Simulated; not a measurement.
# Density of states of liquid aqueous KCl at 333 K

Liquid aqueous KCl at 333 K. The cell, 200 atoms, is a snapshot of molecular dynamics with a classical force field. A PBE calculation by the program (a plane-wave cutoff of 420 eV and the Γ point alone). The curves show what each element contributes.

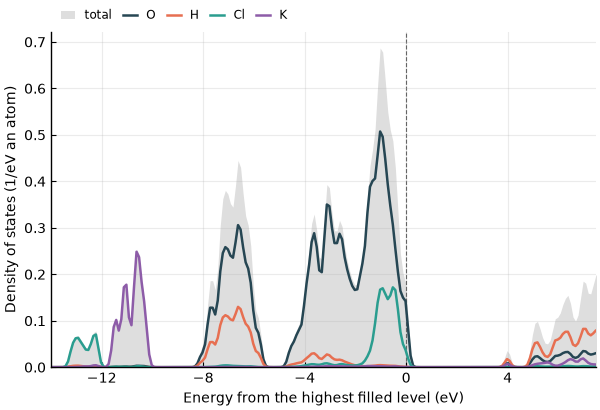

Filled and empty levels are 4.0 eV apart. Only the Γ point was run; other k-points may narrow this a little. The uppermost 1.5 eV of filled states are mostly O p (about 75 %), then Cl p (25 %). In the first eV above the gap, H s has the largest share (about 50 %). Above the gap the curves fall short of the total, since atomic orbitals describe the empty states only in part. The lone peak at 4.0 eV is a single level: the Γ point catches only the bottom of that band, and more k-points would fill the empty stretch above it. PBE as a rule gives too small a gap. Another cell of the same composition would give somewhat different levels, above all at the edges of the gap, where single levels can stand apart from the rest.

Measured cost: 26 s on 4 threads of Intel Xeon Platinum 8488C (Sapphire Rapids), shared host (SCF and DOS, PBE, K7H124Cl7O62, 200 atoms, k-mesh 1×1×1, cutoff 420 eV).
